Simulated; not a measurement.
# Relaxation around Cl on the N site in BN

Cl on the N site in BN, a crystal with space group F4̄3m: charge state +1, in a supercell of 128 atoms whose total spin moment was set to 1 μB. The atoms were relaxed with r²SCAN.

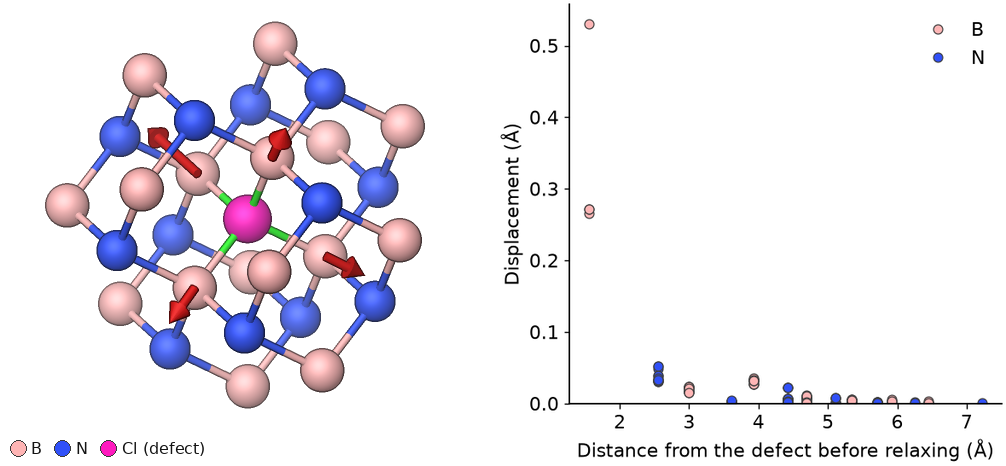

Left: the surroundings of the defect before relaxing, with arrows 3 times as long as the displacements. Right: how far each other atom moves.

The nearest neighbours of the Cl atom are four B. Their distance from it grows from 1.56 to 1.90 Å on average. They don't all do so alike: afterwards they lie between 1.84 and 2.08 Å away. The largest displacement of another atom is 0.53 Å; beyond 5.1 Å, half the shortest distance between a defect and its periodic image, no atom moves by more than 0.01 Å.

Measured cost: 16 min on 4 threads of Arm Neoverse V1, shared host (relaxation of atoms, r2SCAN, spin-polarised, B64N63Cl, 128 atoms, charge +1, k-mesh 1×1×1, cutoff 500 eV).
